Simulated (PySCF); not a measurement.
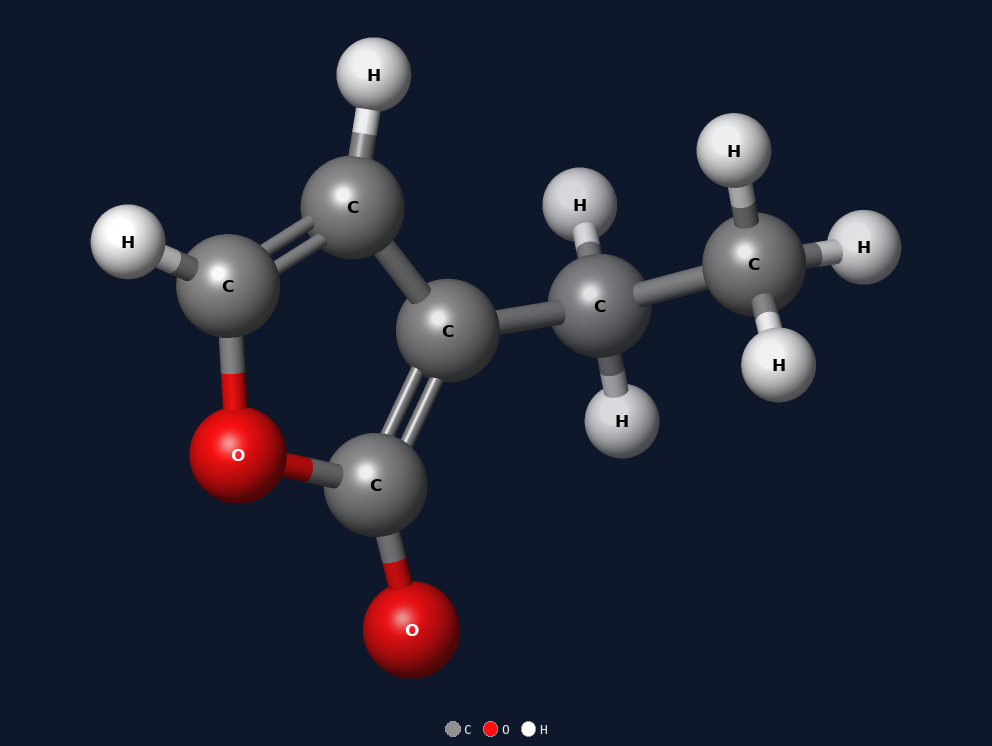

Charge −1, singlet. The computed structure is the end point of a GFN2-xTB optimisation. No frequency run is at hand to confirm it as a minimum. Level of theory: PBE0/def2-SVPD, gas phase (PySCF 2.14.0).

Give the mean static polarisability at this level.

91.7 bohr³.

The TDDFT PBE0/def2-SVPD run behind this (15 atoms in its input) took 56 s (wall time) on one thread of Arm Neoverse N1, with a peak memory of 0.9 GiB. The host was shared, so the time is rough.
